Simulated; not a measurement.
# Run report: MoSe, geometry relaxation (part 1 of 2)

- system: MoSe (2 atoms in the cell)
- method: DFT PBE, scalar-relativistic, plane waves, PAW, spin-polarised

The structure was made by a generator, so it may or may not be a known phase. Figures and captions count atoms from 1; the log counts them from 0 in places.

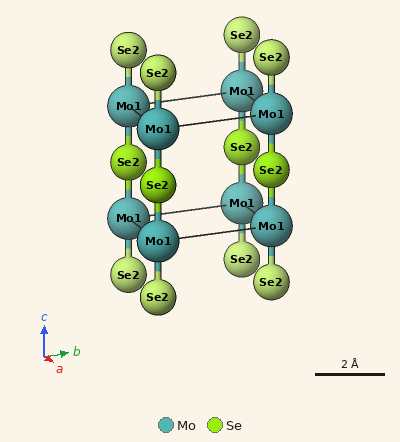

*The input geometry (ball-and-stick view of the cell of the calculation, seen slightly off an axis; neighbours outside the cell are drawn fainter; atoms are numbered from 1 in the order of the input). An atom can appear more than once, as a periodic image.*

Results in brief

| quantity | value |
| --- | --- |
| outcome | converged |
| space group (tolerance 0.01 Å) | P6/mmm (191) |
| electrons treated | 30 |
| free energy | −10423.7309 eV |
| Fermi energy | 14.526 eV |
| gap on the k-point mesh | none (metallic) |
| net moment of the cell | 0.00 μB |
| integrated absolute moment | 0.00 μB |
| pressure | 0.04 GPa |
| final volume | 37.88 Å³ |
| largest force (length of the vector) at the end | under 0.001 eV/Å |
| final cell | a = 3.026 Å, b = 3.026 Å, c = 4.777 Å, α = 90.00°, β = 90.00°, γ = 120.00° |
| hardware | 1 thread of Intel Xeon @ 2.60GHz (Ice Lake), 24 GiB of memory available, shared host |
| wall time | 100 s |
| peak memory | 0.49 GiB |

The electronic state found may not be the lowest one. Notes on the run: some starting moments were not kept.

Input
```yaml
crystal:
  lattice:
    - [4.38623254, 0.0, 0.0]
    - [-2.19311627, 3.7985888, 0.0]
    - [0.0, 0.0, 3.30263882]
  atoms:
    - { symbol: Mo, position: [0.0, 0.0, 0.0], spin: 1.0 }
    - { symbol: Se, position: [0.0, 0.0, 0.5] }
basis:
  ecutwfc: 420
kpoints:
  mp_grid: { grid: [6, 6, 6] }
hamiltonian:
  xc: pbe
scf:
  occupations: { method: gaussian, width: 0.1 }
  lower_state_search: "off"
output:
  forces: true
  stress: true
  eigenvalues: true
  populations: true
magnetization:
  spin_polarized: true
relax:
  adjacent_minimum: "off"
  f_tol: 0.04
  max_steps: 70
  cell: { stress_tol: 0.4 }
```

Run as:
```bash
dft run input.yaml --threads 1 --pin off --max-ram 2560MiB --backend cpu --events-out ev --progress --plain --runs-dir out
```

Log
```
Engine: dft, x86_64-unknown-linux-gnu
Pseudopotentials: kind: paw
Pseudopotential: Mo, paw, valence charge 14, recommended cutoff 420 eV (normal), Mo.paw
Pseudopotential: Se, paw, valence charge 16, recommended cutoff 420 eV (normal), Se.paw
Functional definition: PBE
  parameter kappa = 0.804
  parameter beta = 0.06672455060314922
  exchange = pbe_x(kappa = kappa, mu = beta*pi^2/3)
  correlation = pbe_c(beta = beta)
Crystal: 2 atoms, lattice volume = 55.027 Å³
Basis set: ecut = 420 eV, 1097 PW (Γ), exchange–correlation on 60×60×48 points (8 copies of the dense FFT grid, shifted against one another)
Bands: 20, of which v1, the nominal top of the filled ones, is band 15 counted from 1 (14 counted from 0)
Symmetry: 24 space group operations
Space group: P6/mmm (ITA 191), of the structure as read, at distance tolerance 3.8e-5 Å
Magnetic group: BNS 191.233 (UNI 1463), of the structure as read, at distance tolerance 3.8e-5 Å
k-points: 28 of 216
Non-local potential: Mo, projectors of the file, l = 0: 3, l = 1: 2, l = 2: 2, l = 3: 1
Non-local potential: Se, projectors of the file, l = 0: 2, l = 1: 2, l = 2: 3, l = 3: 1
PAW form: soft (Blöchl's): semilocal exchange-correlation on the pseudo side does not see the compensation charge
PAW one-centre angular grid: Mo, 590 points (default); XC on 64 Gauss nodes
PAW one-centre angular grid: Se, 590 points (default); XC on 64 Gauss nodes
Initial density: superposition of atomic densities (chi_scale 0.1, normalization cell)
Starting moments: Σ|m| = 1 μB on 1 of 2 sites
Initial wavefunctions: pseudopotential atomic-orbital guess
Functional: x = pbe(κ = 0.804, μ = 0.2195149727645171), c = pbe(β = 0.06672455060314922)
SCF iter   1: F=—  HF=-10399.884834 eV  |F-HF|=—  |Δ(HF+E_count)|=         —  Δρ=4.22e-2 (↑2.54e-2 ↓4.22e-2)  dr2=2.93e0  dr2_m=1.21e-1  M=1.372 μB ∫|m|=1.372 μB  β_m=0.30  ethr=3.10e-3  ⟨swp⟩=6.2  Hψ=6140  notcnv=0
preconditioner: auto → none  [metal: Δε(μ)=0.008 eV  Ē_g=10.112 eV  σ=0.100 eV  W_gap=0.04  n_scr=8 (ndim 8)  ℏωp=17.3 eV  f_vac=0.089  D(μ)=6.04/eV (n_scr^D=82)  sad-step TF]
SCF iter   2: F=—  HF=-10399.520219 eV  |F-HF|=—  |Δ(HF+E_count)|=   3.65e-1  Δρ=2.95e-2 (↑1.90e-2 ↓2.95e-2)  dr2=1.42e0  dr2_m=7.87e-2  M=1.433 μB ∫|m|=1.433 μB  β_m=0.30  ethr=3.10e-3  ⟨swp⟩=2.9  Hψ=2546  notcnv=0  defer=25
SCF iter   3: F=—  HF=-10399.259502 eV  |F-HF|=—  |Δ(HF+E_count)|=   2.61e-1  Δρ=1.34e-2 (↑1.34e-2 ↓6.87e-3)  dr2=4.16e-2  dr2_m=4.25e-2  M=1.226 μB ∫|m|=1.227 μB  β_m=0.30  ethr=3.10e-3  ⟨swp⟩=3.0  Hψ=2288  notcnv=0  defer=25
SCF iter   4: F=—  HF=-10399.240037 eV  |F-HF|=—  |Δ(HF+E_count)|=   1.95e-2  Δρ=8.47e-3 (↑8.47e-3 ↓6.48e-3)  dr2=1.46e-2  dr2_m=2.58e-2  M=1.318 μB ∫|m|=1.319 μB  β_m=1.00  ethr=1.39e-4  ⟨swp⟩=2.1  Hψ=2559  notcnv=0  defer=23
SCF iter   5: F=—  HF=-10399.270679 eV  |F-HF|=—  |Δ(HF+E_count)|=   3.06e-2  Δρ=5.90e-3 (↑5.90e-3 ↓4.63e-3)  dr2=4.44e-3  dr2_m=1.36e-2  M=1.569 μB ∫|m|=1.571 μB  β_m=1.00  ethr=4.88e-5  ⟨swp⟩=2.0  Hψ=2094  notcnv=0  defer=23
SCF iter   6: F=—  HF=-10399.290642 eV  |F-HF|=—  |Δ(HF+E_count)|=   2.00e-2  Δρ=4.83e-3 (↑4.72e-3 ↓4.83e-3)  dr2=1.19e-3  dr2_m=1.12e-2  M=1.837 μB ∫|m|=1.838 μB  β_m=1.00  ethr=1.48e-5  ⟨swp⟩=2.1  Hψ=1886  notcnv=0  defer=23
SCF iter   7: F=—  HF=-10399.309022 eV  |F-HF|=—  |Δ(HF+E_count)|=   1.84e-2  Δρ=3.41e-3 (↑3.15e-3 ↓3.41e-3)  dr2=2.75e-4  dr2_m=5.32e-3  M=2.036 μB ∫|m|=2.036 μB  β_m=1.00  ethr=3.95e-6  ⟨swp⟩=2.1  Hψ=2082  notcnv=0  defer=23
SCF iter   8: F=—  HF=-10399.318597 eV  |F-HF|=—  |Δ(HF+E_count)|=   9.57e-3  Δρ=2.27e-3 (↑2.00e-3 ↓2.27e-3)  dr2=1.58e-3  dr2_m=1.96e-3  M=2.157 μB ∫|m|=2.158 μB  β_m=1.00  ethr=9.16e-7  ⟨swp⟩=2.4  Hψ=2070  notcnv=0  defer=23
SCF iter   9: F=—  HF=-10399.322094 eV  |F-HF|=—  |Δ(HF+E_count)|=   3.50e-3  Δρ=8.73e-4 (↑8.73e-4 ↓5.45e-4)  dr2=4.45e-4  dr2_m=1.67e-4  M=2.189 μB ∫|m|=2.190 μB  β_m=0.30  ethr=9.16e-7  ⟨swp⟩=2.6  Hψ=2172  notcnv=0  defer=23
Mixer restart at iter 9: flushing history
spin-set hold released at iteration 9 (site moments contracting): the magnetisation degrees of freedom join the quasi-Newton model from the next iteration; the mixer history was flushed
SCF iter  10: F=—  HF=-10399.323614 eV  |F-HF|=—  |Δ(HF+E_count)|=   1.52e-3  Δρ=6.82e-4 (↑6.82e-4 ↓6.26e-4)  dr2=2.53e-5  dr2_m=2.04e-4  M=2.203 μB ∫|m|=2.204 μB  β_m=0.61  ethr=9.16e-7  ⟨swp⟩=2.1  Hψ=1544  notcnv=0  defer=23
SCF iter  11: F=—  HF=-10399.325545 eV  |F-HF|=—  |Δ(HF+E_count)|=   1.93e-3  Δρ=5.84e-4 (↑5.84e-4 ↓2.49e-4)  dr2=2.16e-4  dr2_m=6.56e-5  M=2.225 μB ∫|m|=2.226 μB  β_m=0.59  ethr=8.42e-8  ⟨swp⟩=2.6  Hψ=2141  notcnv=0  defer=24
SCF iter  12: F=—  HF=-10399.325599 eV  |F-HF|=—  |Δ(HF+E_count)|=   5.34e-5  Δρ=2.91e-4 (↑1.54e-4 ↓2.91e-4)  dr2=5.24e-5  dr2_m=1.95e-5  M=2.237 μB ∫|m|=2.238 μB  β_m=0.58  ethr=8.42e-8  ⟨swp⟩=2.7  Hψ=2079  notcnv=0  defer=23
SCF iter  13: F=—  HF=-10399.325606 eV  |F-HF|=—  |Δ(HF+E_count)|=   7.26e-6  Δρ=1.51e-4 (↑1.51e-4 ↓1.30e-4)  dr2=5.96e-6  dr2_m=9.12e-6  M=2.240 μB ∫|m|=2.241 μB  β_m=0.63  ethr=8.42e-8  ⟨swp⟩=2.0  Hψ=1645  notcnv=0  defer=23
SCF iter  14: F=—  HF=-10399.325612 eV  |F-HF|=—  |Δ(HF+E_count)|=   6.45e-6  Δρ=3.21e-5 (↑3.21e-5 ↓3.18e-5)  dr2=1.63e-7  dr2_m=4.85e-7  M=2.242 μB ∫|m|=2.243 μB  β_m=0.65  ethr=1.99e-8  ⟨swp⟩=2.3  Hψ=1789  notcnv=0  defer=23
iter 15 did not close the SCF: its close was put off for a magnetic moment that had not settled (scf_convergence_deferred on its scf_iter line)
SCF iter  15: F=-10399.325613 eV  HF=-10399.325613 eV  |F-HF|=1.36e-8  |Δ(HF+E_count)|=   6.00e-7  Δρ=5.17e-6 (↑5.17e-6 ↓4.74e-6)  dr2=3.36e-9  dr2_m=1.18e-8  M=2.243 μB ∫|m|=2.244 μB  β_m=0.79  ethr=3.33e-10  ⟨swp⟩=7.3  Hψ=5213  notcnv=0
SCF iter  16: F=-10399.325613 eV  HF=-10399.325613 eV  |F-HF|=1.53e-10  |Δ(HF+E_count)|=   2.19e-8  Δρ=7.53e-7 (↑7.53e-7 ↓4.86e-7)  dr2=1.00e-10  dr2_m=1.81e-10  M=2.243 μB ∫|m|=2.244 μB  ethr=1.12e-11  ⟨swp⟩=1.7  Hψ=3438  notcnv=0
SCF 1 converged in 16 iterations: F = -10399.325613 eV  dr2 = 1.00e-10
  greatest PAW one-centre occupation: 1.050 electrons in one spin orbital (limit 2), on the Mo atom at site 0 (counted from 0), in its partial waves of l = 1
relax step   1: F+E_penalty+E_count = -10399.32561286 eV  Δ(F+E_penalty+E_count) = +0.000e0 eV  max|allowed force component| = 3.184e-32 eV/Å  Δτ_max = 0.0000 Å  P = +150.472 GPa  Ω = 55.027 Å³  (16 SCF iters, dr2 threshold 1.00e-7 eV, accepted)
Crystal: 2 atoms, lattice volume = 57.662 Å³
Basis set: ecut = 420 eV, 1157 PW (Γ), exchange–correlation on 60×60×48 points (8 copies of the dense FFT grid, shifted against one another)
Initial density: handed on by an earlier stage of this run
Starting moments: Σ|m| = 1 μB on 1 of 2 sites; this step starts from the density that it was given
Initial wavefunctions: those handed on with the density
iter 1 solved again at ethr=5.12e-4 eV; its pass at ethr=3.10e-3 eV (dr2=1.54e-1 eV) is discarded
SCF iter   1: F=—  HF=-10405.921350 eV  |F-HF|=—  |Δ(HF+E_count)|=         —  Δρ=7.27e-3 (↑6.14e-3 ↓7.27e-3)  dr2=1.54e-1  dr2_m=7.84e-4  M=2.292 μB ∫|m|=2.293 μB  β_m=0.30  ethr=5.12e-4  ⟨swp⟩=1.0  Hψ=7379  notcnv=0
preconditioner: auto → none  [metal: Δε(μ)=0.036 eV  Ē_g=9.141 eV  σ=0.100 eV  W_gap=0.19  n_scr=8 (ndim 8)  ℏωp=16.9 eV  f_vac=0.151  D(μ)=2.61/eV (n_scr^D=20)]
SCF iter   2: F=—  HF=-10405.886555 eV  |F-HF|=—  |Δ(HF+E_count)|=   3.48e-2  Δρ=3.04e-3 (↑2.31e-3 ↓3.04e-3)  dr2=3.71e-3  dr2_m=1.48e-3  M=2.344 μB ∫|m|=2.345 μB  β_m=0.32  ethr=5.12e-4  ⟨swp⟩=2.5  Hψ=1750  notcnv=0
SCF iter   3: F=—  HF=-10405.890589 eV  |F-HF|=—  |Δ(HF+E_count)|=   4.03e-3  Δρ=2.04e-3 (↑1.50e-3 ↓2.04e-3)  dr2=1.31e-3  dr2_m=8.10e-4  M=2.353 μB ∫|m|=2.355 μB  β_m=0.57  ethr=1.24e-5  ⟨swp⟩=2.5  Hψ=2059  notcnv=0
SCF iter   4: F=—  HF=-10405.895209 eV  |F-HF|=—  |Δ(HF+E_count)|=   4.62e-3  Δρ=4.36e-4 (↑4.36e-4 ↓3.09e-4)  dr2=2.70e-4  dr2_m=2.70e-5  M=2.358 μB ∫|m|=2.359 μB  β_m=0.55  ethr=4.36e-6  ⟨swp⟩=2.0  Hψ=2137  notcnv=0  defer=1
SCF iter   5: F=—  HF=-10405.895249 eV  |F-HF|=—  |Δ(HF+E_count)|=   4.02e-5  Δρ=1.38e-4 (↑1.38e-4 ↓1.23e-4)  dr2=5.15e-6  dr2_m=5.26e-6  M=2.363 μB ∫|m|=2.365 μB  β_m=0.67  ethr=9.00e-7  ⟨swp⟩=2.1  Hψ=1501  notcnv=0  defer=1
SCF iter   6: F=—  HF=-10405.895253 eV  |F-HF|=—  |Δ(HF+E_count)|=   3.64e-6  Δρ=4.29e-5 (↑4.29e-5 ↓3.77e-5)  dr2=1.95e-6  dr2_m=4.81e-7  M=2.365 μB ∫|m|=2.367 μB  β_m=0.79  ethr=1.72e-8  ⟨swp⟩=2.0  Hψ=1976  notcnv=0  defer=1
SCF iter   7: F=—  HF=-10405.895253 eV  |F-HF|=—  |Δ(HF+E_count)|=   5.14e-7  Δρ=2.28e-5 (↑2.28e-5 ↓1.91e-5)  dr2=3.37e-7  dr2_m=1.96e-7  M=2.365 μB ∫|m|=2.367 μB  β_m=0.77  ethr=6.48e-9  ⟨swp⟩=2.0  Hψ=1897  notcnv=0  defer=1
iter 8 did not close the SCF: its close was put off for a magnetic moment that had not settled (scf_convergence_deferred on its scf_iter line)
SCF iter   8: F=-10405.895253 eV  HF=-10405.895253 eV  |F-HF|=6.00e-10  |Δ(HF+E_count)|=   7.07e-8  Δρ=9.49e-6 (↑9.49e-6 ↓6.87e-6)  dr2=3.72e-8  dr2_m=3.13e-8  M=2.366 μB ∫|m|=2.367 μB  β_m=0.88  ethr=6.67e-10  ⟨swp⟩=6.2  Hψ=4846  notcnv=0
iter 9 did not close the SCF: its close was put off until two iterations running show no level that it waits for move by more than its bar (scf_convergence_deferred on its scf_iter line)
SCF iter   9: F=-10405.895253 eV  HF=-10405.895253 eV  |F-HF|=3.09e-11  |Δ(HF+E_count)|=   4.22e-8  Δρ=1.56e-6 (↑1.56e-6 ↓1.21e-6)  dr2=7.57e-10  dr2_m=9.07e-10  M=2.366 μB ∫|m|=2.367 μB  β_m=0.94  ethr=1.24e-10  ⟨swp⟩=2.7  Hψ=4120  notcnv=0
SCF iter  10: F=-10405.895253 eV  HF=-10405.895253 eV  |F-HF|=3.64e-12  |Δ(HF+E_count)|=   1.28e-9  Δρ=1.86e-7 (↑1.86e-7 ↓1.79e-7)  dr2=1.47e-11  dr2_m=1.50e-11  M=2.366 μB ∫|m|=2.367 μB  ethr=2.52e-12  ⟨swp⟩=1.6  Hψ=3319  notcnv=0
SCF 2 converged in 10 iterations: F = -10405.895253 eV  dr2 = 1.47e-11
  greatest PAW one-centre occupation: 1.030 electrons in one spin orbital (limit 2), on the Mo atom at site 0 (counted from 0), in its partial waves of l = 1
relax step   2: F+E_penalty+E_count = -10405.89525270 eV  Δ(F+E_penalty+E_count) = -6.570e0 eV  max|allowed force component| = 7.961e-33 eV/Å  Δτ_max = 0.0000 Å  P = +109.168 GPa  Ω = 57.662 Å³  energy of the carried Pulay correction = -1.317e-3 eV  (10 SCF iters, dr2 threshold 2.00e-7 eV, accepted)
[... from here on the SCF iterations and repeated set-up lines of each step are left out, up to the last step ...]
SCF 3 converged in 10 iterations: F = -10410.755449 eV  dr2 = 1.21e-9
relax step   3: F+E_penalty+E_count = -10410.75544895 eV  Δ(F+E_penalty+E_count) = -4.860e0 eV  max|allowed force component| = 8.258e-31 eV/Å  Δτ_max = 0.0000 Å  P = +81.271 GPa  Ω = 60.239 Å³  energy of the carried Pulay correction = -2.552e-3 eV  (10 SCF iters, dr2 threshold 2.00e-7 eV, accepted)
SCF 4 converged in 9 iterations: F = -10414.437419 eV  dr2 = 3.26e-8
relax step   4: F+E_penalty+E_count = -10414.43741902 eV  Δ(F+E_penalty+E_count) = -3.682e0 eV  max|allowed force component| = 8.217e-31 eV/Å  Δτ_max = 0.0000 Å  P = +58.400 GPa  Ω = 62.684 Å³  energy of the carried Pulay correction = -3.683e-3 eV  (9 SCF iters, dr2 threshold 2.00e-7 eV, accepted)
SCF 5 converged in 10 iterations: F = -10417.098478 eV  dr2 = 7.68e-9
relax step   5: F+E_penalty+E_count = -10417.09847834 eV  Δ(F+E_penalty+E_count) = -2.661e0 eV  max|allowed force component| = 6.656e-31 eV/Å  Δτ_max = 0.0000 Å  P = +43.344 GPa  Ω = 64.981 Å³  energy of the carried Pulay correction = -4.712e-3 eV  (10 SCF iters, dr2 threshold 2.00e-7 eV, accepted)
SCF 6 converged in 9 iterations: F = -10419.109799 eV  dr2 = 5.20e-9
relax step   6: F+E_penalty+E_count = -10419.10979932 eV  Δ(F+E_penalty+E_count) = -2.011e0 eV  max|allowed force component| = 5.752e-32 eV/Å  Δτ_max = 0.0000 Å  P = +29.729 GPa  Ω = 67.200 Å³  energy of the carried Pulay correction = -5.676e-3 eV  (9 SCF iters, dr2 threshold 2.00e-7 eV, accepted)
SCF 7 converged in 9 iterations: F = -10420.412616 eV  dr2 = 1.99e-8
relax step   7: F+E_penalty+E_count = -10420.41261630 eV  Δ(F+E_penalty+E_count) = -1.303e0 eV  max|allowed force component| = 3.903e-32 eV/Å  Δτ_max = 0.0000 Å  P = +16.880 GPa  Ω = 69.129 Å³  energy of the carried Pulay correction = -6.499e-3 eV  (9 SCF iters, dr2 threshold 2.00e-7 eV, accepted)
SCF 8 converged in 9 iterations: F = -10421.180896 eV  dr2 = 3.81e-8
relax step   8: F+E_penalty+E_count = -10421.18089629 eV  Δ(F+E_penalty+E_count) = -7.683e-1 eV  max|allowed force component| = 1.849e-32 eV/Å  Δτ_max = 0.0000 Å  P = +6.846 GPa  Ω = 69.759 Å³  energy of the carried Pulay correction = -6.815e-3 eV  (9 SCF iters, dr2 threshold 2.00e-7 eV, accepted)
SCF 9 converged in 10 iterations: F = -10421.680801 eV  dr2 = 2.37e-9
relax step   9: F+E_penalty+E_count = -10421.68080115 eV  Δ(F+E_penalty+E_count) = -4.999e-1 eV  max|allowed force component| = 1.356e-32 eV/Å  Δτ_max = 0.0000 Å  P = -1.040 GPa  Ω = 64.952 Å³  energy of the carried Pulay correction = -4.989e-3 eV  (10 SCF iters, dr2 threshold 2.00e-7 eV, accepted)
SCF 10 converged in 19 iterations: F = -10422.065673 eV  dr2 = 1.17e-10
relax step  10: F+E_penalty+E_count = -10422.06567292 eV  Δ(F+E_penalty+E_count) = -3.849e-1 eV  max|allowed force component| = 1.798e-32 eV/Å  Δτ_max = 0.0000 Å  P = -8.279 GPa  Ω = 59.006 Å³  energy of the carried Pulay correction = -2.454e-3 eV  (19 SCF iters, dr2 threshold 2.00e-7 eV, accepted)
SCF 11 converged in 39 iterations: F = -10422.540118 eV  dr2 = 2.98e-12
relax step  11: F+E_penalty+E_count = -10422.54011848 eV  Δ(F+E_penalty+E_count) = -4.744e-1 eV  max|allowed force component| = 2.104e-30 eV/Å  Δτ_max = 0.0000 Å  P = -10.009 GPa  Ω = 52.748 Å³  energy of the carried Pulay correction = +5.455e-4 eV  (39 SCF iters, dr2 threshold 2.00e-7 eV, accepted)
SCF 12 converged in 13 iterations: F = -10423.020059 eV  dr2 = 1.48e-11
relax step  12: F+E_penalty+E_count = -10423.02005921 eV  Δ(F+E_penalty+E_count) = -4.799e-1 eV  max|allowed force component| = 1.310e-31 eV/Å  Δτ_max = 0.0000 Å  P = -9.754 GPa  Ω = 46.774 Å³  energy of the carried Pulay correction = +3.761e-3 eV  (13 SCF iters, dr2 threshold 2.00e-7 eV, accepted)
SCF 13 converged in 11 iterations: F = -10423.385662 eV  dr2 = 5.12e-11
relax step  13: F+E_penalty+E_count = -10423.38566174 eV  Δ(F+E_penalty+E_count) = -3.656e-1 eV  max|allowed force component| = 4.520e-32 eV/Å  Δτ_max = 0.0000 Å  P = -5.327 GPa  Ω = 41.029 Å³  energy of the carried Pulay correction = +7.244e-3 eV  (11 SCF iters, dr2 threshold 2.00e-7 eV, accepted)
SCF 14 converged in 10 iterations: F = -10423.445390 eV  dr2 = 3.13e-10
relax step  14: F+E_penalty+E_count = -10423.44539032 eV  Δ(F+E_penalty+E_count) = -5.973e-2 eV  max|allowed force component| = 8.731e-33 eV/Å  Δτ_max = 0.0000 Å  P = -2.625 GPa  Ω = 39.305 Å³  energy of the carried Pulay correction = +8.373e-3 eV  (10 SCF iters, dr2 threshold 2.00e-7 eV, accepted)
SCF 15 converged in 10 iterations: F = -10423.465872 eV  dr2 = 8.53e-11
relax step  15: F+E_penalty+E_count = -10423.46587212 eV  Δ(F+E_penalty+E_count) = -2.048e-2 eV  max|allowed force component| = 1.592e-32 eV/Å  Δτ_max = 0.0000 Å  P = +0.289 GPa  Ω = 37.613 Å³  energy of the carried Pulay correction = +9.516e-3 eV  (10 SCF iters, dr2 threshold 2.00e-7 eV, accepted)
SCF 16 converged in 9 iterations: F = -10423.466055 eV  dr2 = 1.85e-11
relax step  16: F+E_penalty+E_count = -10423.46605499 eV  Δ(F+E_penalty+E_count) = -1.829e-4 eV  max|allowed force component| = 2.311e-33 eV/Å  Δτ_max = 0.0000 Å  P = +0.011 GPa  Ω = 37.764 Å³  energy of the carried Pulay correction = +9.413e-3 eV  (9 SCF iters, dr2 threshold 2.00e-7 eV, accepted)
SCF 17 converged in 8 iterations: F = -10423.682631 eV  dr2 = 3.26e-11
relax step  17: F+E_penalty+E_count = -10423.68263093 eV  Δ(F+E_penalty+E_count) = -2.166e-1 eV  max|allowed force component| = 5.393e-33 eV/Å  Δτ_max = 0.0000 Å  P = +5.326 GPa  Ω = 37.764 Å³  stress off target by 1.53e1 GPa  SCF on the basis re-selected at this cell (its energy is not comparable with the rows above)  (8 SCF iters)
SCF 18 converged in 9 iterations: F = -10423.724735 eV  dr2 = 4.91e-11
relax step  18: F+E_penalty+E_count = -10423.72473522 eV  Δ(F+E_penalty+E_count) = -4.210e-2 eV  max|allowed force component| = 2.876e-32 eV/Å  Δτ_max = 0.0000 Å  P = -2.571 GPa  Ω = 38.644 Å³  energy of the carried Pulay correction = -1.359e-4 eV  (9 SCF iters, dr2 threshold 2.00e-7 eV, accepted)
SCF 19 converged in 10 iterations: F = -10423.730487 eV  dr2 = 4.26e-12
relax step  19: F+E_penalty+E_count = -10423.73048684 eV  Δ(F+E_penalty+E_count) = -5.752e-3 eV  max|allowed force component| = 2.876e-32 eV/Å  Δτ_max = 0.0000 Å  P = +0.131 GPa  Ω = 38.012 Å³  energy of the carried Pulay correction = -3.918e-5 eV  (10 SCF iters, dr2 threshold 2.00e-7 eV, accepted)
SCF 20 converged in 8 iterations: F = -10423.730935 eV  dr2 = 7.14e-12
```
